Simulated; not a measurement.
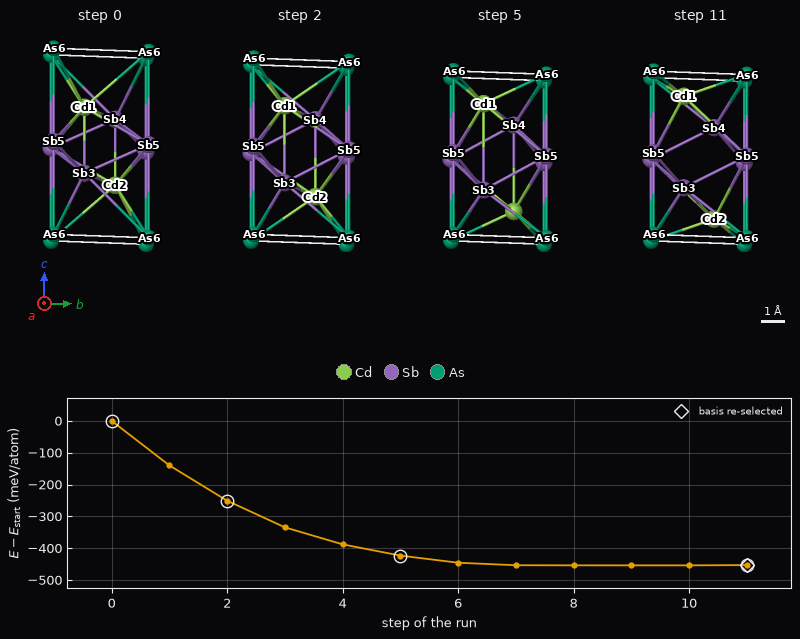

Frames of a relaxation of a crystal of Cd$_{2}$Sb$_{3}$As (built on the Eu2H3Cl-164 type type), marked on the history of the run. Style: ball-and-stick. Shown: the cell of the calculation, from a free direction.

These are results of DFT, PBEsol, plane waves, PAW, not measurements. Set-up: plane-wave cutoff 420 eV; k-point mesh 6 × 6 × 4; occupations fermi dirac; smearing width 0.03 eV; no spin polarisation; cell and atoms relaxed; force threshold 0.01 eV/Å; at most 120 steps.

What happens along the run?

The largest moves relative to the cell, 1.19 Å, are those of Cd1 and Cd2. Cd1 goes along +c. Largest moves by element: Cd 1.19 Å, Sb 0.29 Å. As stays in place. The drawn cell changes as follows: a = b 4.913 → 4.824 Å (−1.8 %), c 8.232 → 7.223 Å (−12.3 %); the volume changes by −15.4 %. Near-neighbour distances that change, for instance: Cd1–Sb3 5.314 → 3.178 Å, Cd1–Sb3 (another image) 2.918 → 4.045 Å, Cd1–As6 3.757 → 2.949 Å, Cd1–Sb5 3.283 → 3.839 Å. Bond angles that change, for instance: Cd2–Sb3–Cd2 118.2° → 104.6°, Sb3–Cd2–Sb3 118.2° → 104.6°, Cd2–Sb3–Sb5 163.7° → 177.3°. The space group stays P-3m1 (No. 164). After 10 accepted moves (11 points after the start) the energy has fallen by 453 meV per atom. Largest force component: 1.5 eV/Å at the start, 0.00068 eV/Å at the end. The pressure goes from 1.68 to −0.02 GPa. The SCF was repeated once at an unchanged geometry on a basis and grid sized afresh for the cell, which shifted the energy by 0.8 meV per atom at most. Energy changes below include the shifts from bases selected anew. From step 0 to 2: Cd atoms move most (0.37 Å), volume −4.7 %, energy −251 meV per atom. From step 2 to 5: Cd atoms move most (0.51 Å), volume −11.9 %, energy −172 meV per atom. From step 5 to 11: Cd atoms move most (0.34 Å), volume +0.7 %, energy −29.9 meV per atom.

Cost: the PBEsol relaxation behind this (6 atoms in its input) took 90 s of wall time on 2 threads of Arm Neoverse V2, with a peak memory of 0.6 GiB. The command was `dft run input.yaml --threads 2 --pin off --max-ram 2211MiB --backend cpu --events-out ev --progress --plain --runs-dir out`. The host was shared, so the time is rough. The program was a development build.
